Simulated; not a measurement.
**Single-point calculation of Pb2O**

- system: Pb2O (Pmmn, 6 atoms in the cell)
- method: DFT PBE, scalar-relativistic, plane waves, PAW, no spin polarisation

The structure was made by swapping elements on the sites of another compound; it need not be a known phase. It belongs to a series of runs on one base structure; here: the structure that the rattled anti-tetragonal zirconia type (P4_2/nmc, No. 137) fell into. Figures and captions count atoms from 1; the log counts them from 0 in places.

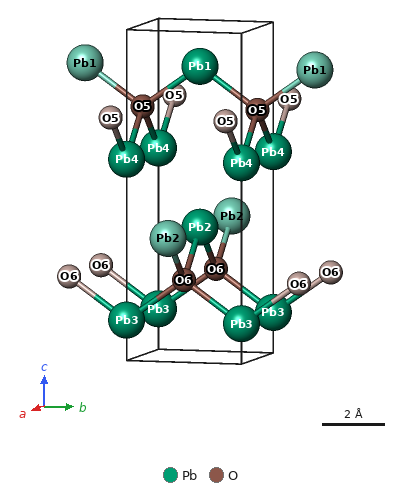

*The structure (ball-and-stick view of the cell of the calculation, seen slightly off an axis; neighbours outside the cell are drawn fainter; atoms are numbered from 1 in the order of the input).*

**The input**
```yaml
crystal:
  lattice:
    - [3.6197581668, 0.0, 0.0]
    - [0.0, 3.8866612309, 0.0]
    - [0.0, 0.0, 10.7849789962]
  atoms:
    - { symbol: Pb, position: [0.5, 0.5, 0.8777098431] }
    - { symbol: Pb, position: [0.5, 0.5, 0.3914411464] }
    - { symbol: Pb, position: [0.0, 0.0, 0.1222901569] }
    - { symbol: Pb, position: [0.0, 0.0, 0.6085588536] }
    - { symbol: O, position: [0.5, 0.0, 0.7513114115] }
    - { symbol: O, position: [0.0, 0.5, 0.2486885885] }
basis:
  ecutwfc: 420
kpoints:
  mp_grid: { grid: [6, 6, 2] }
hamiltonian:
  xc: pbe
scf:
  occupations: { method: gaussian, width: 0.1 }
  lower_state_search: "off"
output:
  forces: true
  stress: true
  eigenvalues: true
```

Machine: 1 thread of Intel Xeon @ 2.90GHz (Ice Lake), 192 GiB of memory available, shared host.

Command:
```bash
dft run input.yaml --threads 1 --pin off --max-ram 2560MiB --backend cpu --events-out ev --progress --plain --runs-dir out
```

**Log**
```
Engine: dft, x86_64-unknown-linux-gnu
Pseudopotentials: kind: paw
Pseudopotential: Pb, paw, valence charge 14, recommended cutoff 420 eV (normal), Pb.paw
Pseudopotential: O, paw, valence charge 6, recommended cutoff 420 eV (normal), O.paw
Functional definition: PBE
  parameter kappa = 0.804
  parameter beta = 0.06672455060314922
  exchange = pbe_x(kappa = kappa, mu = beta*pi^2/3)
  correlation = pbe_c(beta = beta)
Crystal: 6 atoms, lattice volume = 151.731 Å³
Basis set: ecut = 420 eV, 2949 PW (Γ), exchange–correlation on 50×54×150 points (8 copies of the dense FFT grid, shifted against one another)
Bands: 41, of which v1, the nominal top of the filled ones, is band 34 counted from 1 (33 counted from 0)
Symmetry: 8 space group operations
Space group: Pmmn (ITA 59), of the structure as read, at distance tolerance 5.3e-5 Å
k-points: 32 of 72
Non-local potential: Pb, projectors of the file, l = 0: 2, l = 1: 2, l = 2: 2, l = 3: 2
Non-local potential: O, projectors of the file, l = 0: 2, l = 1: 2, l = 2: 1
PAW form: soft (Blöchl's): semilocal exchange-correlation on the pseudo side does not see the compensation charge
PAW one-centre angular grid: Pb, 590 points (default); XC on 64 Gauss nodes
PAW one-centre angular grid: O, 110 points (default); XC on 64 Gauss nodes
Initial density: superposition of atomic densities (neutral atoms: chi_scale 0, normalization atom), corrected by the library's trained network
Initial wavefunctions: pseudopotential atomic-orbital guess
Functional: x = pbe(κ = 0.804, μ = 0.2195149727645171), c = pbe(β = 0.06672455060314922)
SCF iter   1: F=—  HF=-48758.661536 eV  |F-HF|=—  |Δ(HF+E_count)|=         —  Δρ=3.99e-3  dr2=3.11e-2  ethr=1.77e-3  ⟨swp⟩=8.1  Hψ=6043  notcnv=0
preconditioner: auto → Kerker (q_TF=auto, 2.387 Å⁻¹)  [metal: Δε(μ)=0.049 eV  Ē_g=15.254 eV  σ=0.100 eV  W_gap=0.27  n_scr=36 (ndim 8)  ℏωp=24.9 eV  f_vac=0.003  D(μ)=2.18/eV (n_scr^D=4)]
SCF iter   2: F=—  HF=-48758.659551 eV  |F-HF|=—  |Δ(HF+E_count)|=   1.99e-3  Δρ=1.64e-3  dr2=7.20e-3  ethr=4.57e-5  ⟨swp⟩=1.6  Hψ=1913  notcnv=0
SCF iter   3: F=—  HF=-48758.658859 eV  |F-HF|=—  |Δ(HF+E_count)|=   6.91e-4  Δρ=4.79e-4  dr2=9.08e-4  ethr=1.06e-5  ⟨swp⟩=2.1  Hψ=1505  notcnv=0
SCF iter   4: F=—  HF=-48758.658791 eV  |F-HF|=—  |Δ(HF+E_count)|=   6.84e-5  Δρ=1.24e-4  dr2=4.50e-5  ethr=1.34e-6  ⟨swp⟩=2.1  Hψ=1618  notcnv=0
SCF iter   5: F=—  HF=-48758.658824 eV  |F-HF|=—  |Δ(HF+E_count)|=   3.32e-5  Δρ=3.12e-5  dr2=2.55e-6  ethr=6.62e-8  ⟨swp⟩=2.4  Hψ=1968  notcnv=0
SCF iter   6: F=—  HF=-48758.658825 eV  |F-HF|=—  |Δ(HF+E_count)|=   1.00e-6  Δρ=1.09e-5  dr2=2.96e-7  ethr=3.76e-9  ⟨swp⟩=2.2  Hψ=1768  notcnv=0
SCF iter   7: F=-48758.658825 eV  HF=-48758.658825 eV  |F-HF|=9.09e-9  |Δ(HF+E_count)|=   2.08e-7  Δρ=3.87e-6  dr2=5.82e-8  ethr=1.47e-10  ⟨swp⟩=10.4  Hψ=6534  notcnv=0
SCF 1 converged in 7 iterations: F = -48758.658825 eV  dr2 = 5.82e-8
  greatest PAW one-centre occupation: 0.981 electrons in one spin orbital (limit 2), on the Pb atom at site 3 (counted from 0), in its partial waves of l = 2
```

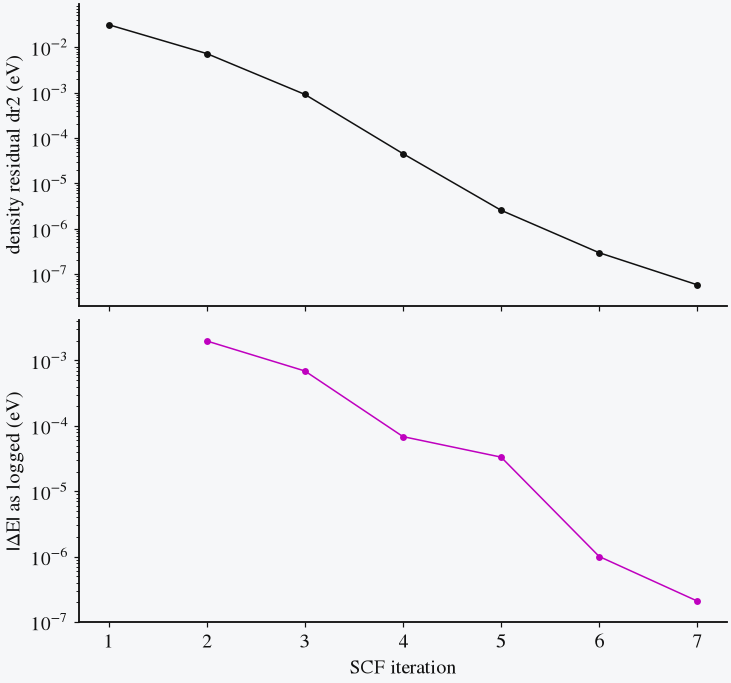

*Convergence of the self-consistent field: density residual dr2 and size of the energy change against the SCF iteration.*

The residual falls at every step.

```
SCF converged after 7 iterations
Free energy (F): -48758.658825 eV
Harris-Foulkes:  -48758.658825 eV  (|F-HF|=9.09e-9)
Internal energy: -48758.647574 eV  (E = F + TS)
E sigma→0 (E₀):  -48758.653200 eV
Entropy (-TS):   -0.011251 eV (-1.875 meV/atom)
Fermi energy:    9.343513 eV
--- Per-component energies (eV) ---
  E_band       = -247.351169
  E_kinetic    = 1498.626152
  E_local      = -5239.400489  (includes V_loc(G=0)·N_el)
  E_nonlocal   = 1496.768195
  E_hartree    = 2060.295583
  E_xc         = -1027.957297
  E_vxc        = -714.495607  (∫ρ·V_xc dr)
  E_paw        = -41937.828752  (= ΣΔE_a)
  E_vpaw       = -1409.444457  (= ΣTr[D̂ρ^β])
  E_aug_tail   = 0.004891  (compensation charges beyond the density's cutoff)
  E_ewald      = -5609.155857
  E_smearing   = -0.011251  (= −TS)
  E_closure    = 0.000000  (closes the sum)
  Σ components = -48758.658825   (vs F -48758.658825, Δ=0.00e0)
--- Forces (eV/Å), atoms counted from 1 ---
  atom   1  Pb     0.00000000     0.00000000    -0.00995392
  atom   2  Pb     0.00000000     0.00000000    -0.00030952
  atom   3  Pb     0.00000000     0.00000000     0.00995392
  atom   4  Pb     0.00000000     0.00000000     0.00030952
  atom   5  O      0.00000000     0.00000000    -0.00070237
  atom   6  O      0.00000000     0.00000000     0.00070237
  max |Σ_I F_I| component: 5.42e-19 eV/Å
--- Stress (GPa, compression-positive) ---
       -0.048425       0.000000       0.000000
        0.000000      -0.081997       0.000000
        0.000000       0.000000      -0.045532
  P = ⅓ Tr σ = -0.0587 GPa (-0.587 kbar)
--- Band table (eV; the first three rows and the last of 32) ---
  k-point 0: bands = ["-9.8510", "-9.8430", "-8.0448", "-7.9713", "-7.9650", "-7.9625", "-7.9438", "-7.8977", "-7.8832", "-7.8700", "-7.8601", "-7.8509", "-7.8433", "-7.8391", "-7.8197", "-7.7930", "-7.7778", "-7.7501", "-7.7424", "-7.7386", "-7.6187", "-7.5680", "-1.1006", "-0.2828", "0.9671", "1.9911", "4.9837", "5.1206", "5.4028", "5.5068", "5.9183", "7.2782", "8.1541", "10.9468", "11.0617", "11.1103", "12.3176", "12.5672", "13.0311", "14.0011", "14.0840"]
  k-point 1: bands = ["-9.8477", "-9.8462", "-8.0360", "-7.9849", "-7.9599", "-7.9444", "-7.9348", "-7.9298", "-7.9036", "-7.8697", "-7.8629", "-7.8546", "-7.8478", "-7.8119", "-7.7959", "-7.7949", "-7.7741", "-7.7631", "-7.7464", "-7.7434", "-7.5994", "-7.5825", "-0.9771", "-0.5407", "1.4336", "1.6318", "5.0268", "5.0748", "5.4240", "5.4847", "6.2354", "6.6594", "8.9464", "9.7346", "11.0152", "12.1828", "12.7690", "12.8031", "12.9515", "12.9943", "14.1057"]
  k-point 2: bands = ["-9.8515", "-9.8479", "-8.0355", "-7.9673", "-7.9583", "-7.9580", "-7.9324", "-7.8967", "-7.8944", "-7.8884", "-7.8755", "-7.8338", "-7.8308", "-7.8287", "-7.8244", "-7.7890", "-7.7855", "-7.7778", "-7.7484", "-7.7419", "-7.5181", "-7.4815", "-0.8604", "-0.1985", "0.9066", "1.7747", "4.7120", "5.0823", "5.4552", "5.5417", "5.8629", "7.0397", "8.8237", "8.8323", "10.8671", "10.9011", "12.2862", "12.8166", "12.9224", "13.1981", "14.4877"]
  k-point 31: bands = ["-9.8947", "-9.8947", "-7.9753", "-7.9753", "-7.9657", "-7.9657", "-7.8914", "-7.8914", "-7.8291", "-7.8291", "-7.8063", "-7.8063", "-7.7992", "-7.7992", "-7.7815", "-7.7815", "-7.7707", "-7.7707", "-7.7049", "-7.7049", "-7.0253", "-7.0253", "1.2050", "1.2050", "1.2149", "1.2149", "4.1735", "4.1735", "5.8487", "5.8487", "6.1374", "6.1374", "7.2777", "7.2777", "7.9493", "7.9493", "11.5306", "11.5306", "12.2267", "12.2267", "12.2791"]
```

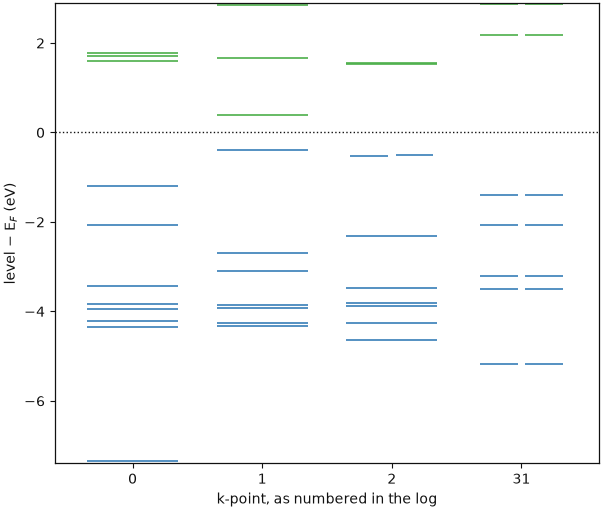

*Kohn–Sham levels near the Fermi level (dotted) at the few k-points that the log prints; levels within 0.02 eV of each other stand side by side.*

The system is metallic on the full mesh.

**Summary**

```tsv
quantity	value
outcome	converged
space group (tolerance 0.01 Å)	Pmmn (59)
electrons treated	68
free energy	−48758.6588 eV
Fermi energy	9.344 eV
gap on the k-point mesh	none (metallic)
pressure	−0.06 GPa
largest force (length of the vector)	0.010 eV/Å
wall time	12 s
peak memory	0.5 GiB
```

**Notes**

Spin–orbit coupling is left out, which matters for Pb.
